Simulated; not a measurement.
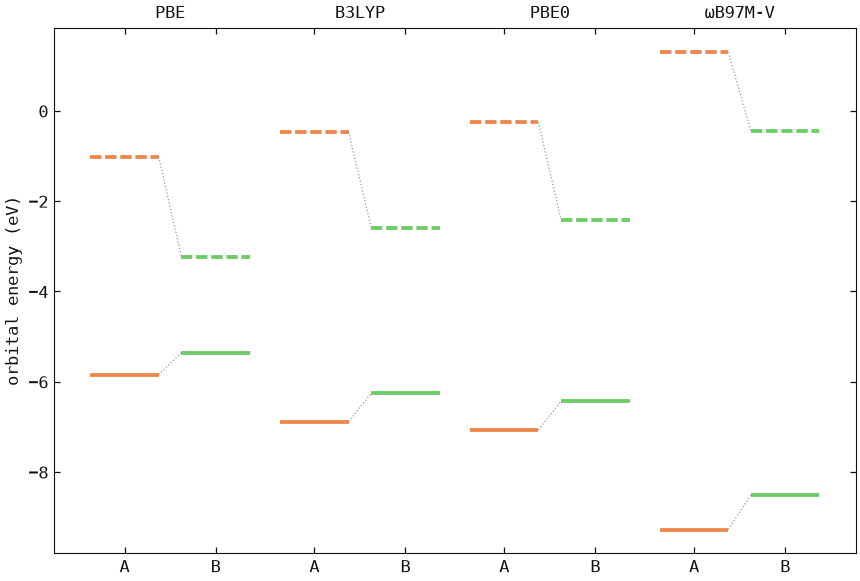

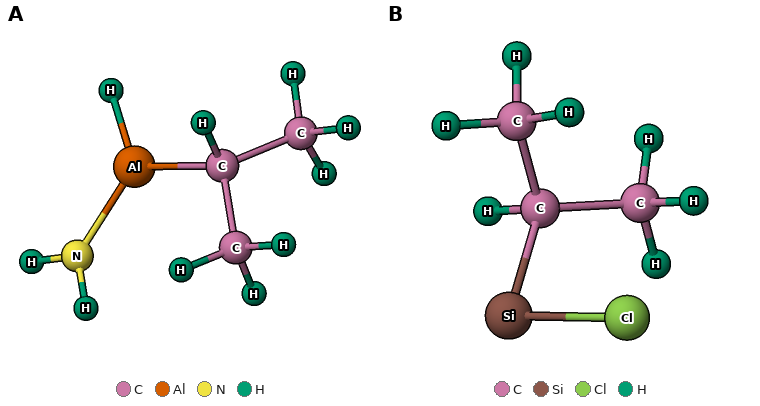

One change: A, C₃H₁₀AlN (SMILES C[CH](C)[AlH][NH2]), becomes B, C₃H₇ClSi (SMILES CC(C)[Si]Cl). AlNH₃ (bound through Al) on C is replaced by SiCl (bound through Si). HOMO (solid) and LUMO (dashed) computed in def2-TZVPP at PBE0-D4/def2-TZVP geometries, both minima by their frequencies, gas phase. Empty levels above zero depend strongly on the basis.

Question: What does the change do to HOMO and LUMO?

Answer: PBE: the HOMO rises by 0.49 eV, the LUMO falls by 2.22 eV, and the separation goes from 4.83 to 2.12 eV. B3LYP: the HOMO rises by 0.63 eV, the LUMO falls by 2.13 eV, and the separation goes from 6.42 to 3.66 eV. PBE0: the HOMO rises by 0.63 eV, the LUMO falls by 2.18 eV, and the separation goes from 6.82 to 4.01 eV. ωB97M-V: the HOMO rises by 0.77 eV, the LUMO falls by 1.75 eV, and the separation goes from 10.57 to 8.05 eV.

Question: Do the functionals agree on the effect?

Answer: They agree on the direction for both levels; the HOMO shift lies between 0.49 and 0.77 eV and the LUMO shift between −2.22 and −1.75 eV, while the separations themselves differ by up to 5.9 eV between functionals.

Note: one conformer of each flexible molecule.
